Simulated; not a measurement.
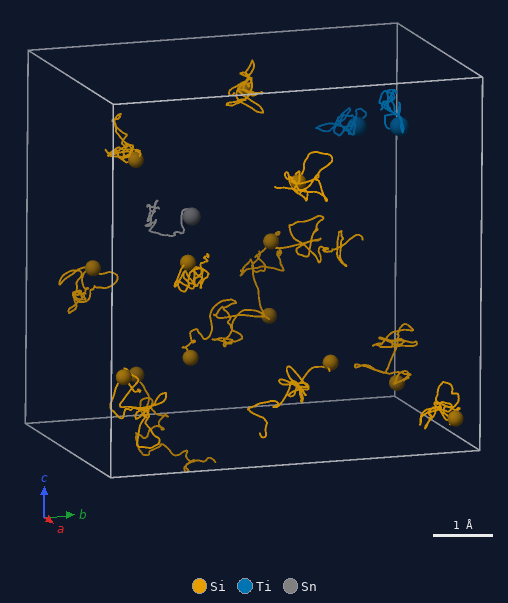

First-principles dynamics of an amorphous cell of composition Ti₂Si₁₃Sn (16 atoms in the cell), 750 fs long. It starts from the last geometry of an earlier run, with fresh velocities. Lines trace each atom's path, in the colour of its element; spheres stand at the starting positions. Seen slightly off an axis in the simulation cell.

Method: DFT PBE, scalar-relativistic, plane waves, PAW. Settings: plane-wave cutoff 420 eV; k-point mesh 1 × 1 × 1; Fermi-Dirac smearing 0.148 eV; volume 1.05 times that of the reference cell; set temperature 1720 K; time step 3 fs.

What do the traces tell about the motion?

Answer. In the second half of the run the atoms are, in the root-mean-square, this far from where they began (common drift taken out): Si 1.16 Å, Sn 0.91 Å, Ti 0.50 Å. Against the typical shortest distance between atoms in the first frame, about 2.3 Å these are large excursions, but over 750 fs one can't yet tell strong vibration from the start of diffusion. 2 of the 16 free atoms end more than three quarters of that spacing from the start. Bond changes: 19 Si–Si bonds form between 45 fs and 687 fs; 18 Si–Si bonds break between 138 fs and 735 fs; 6 Si–Si contacts open and close in turn. The mean temperature in the second half is 1579 K (standard deviation 321 K). The potential energy in the second half lies on average 123 meV per atom below the first frame. The mean pressure there is 2.6 GPa.

Limits of the set-up: the periodic images lie only 6.5 Å apart, so the values are limited by the cell's size.

Timing: the PBE dynamics run behind this (16 atoms in its input) took 3.7 min of wall time on 2 threads of Arm Neoverse V2, with a peak memory of 0.44 GiB. Launch command: `dft run input.yaml --threads 2 --pin off --max-ram 5120MiB --backend cpu --events-out ev --progress --plain --runs-dir out`. The host was shared with other jobs. The program was a development build.
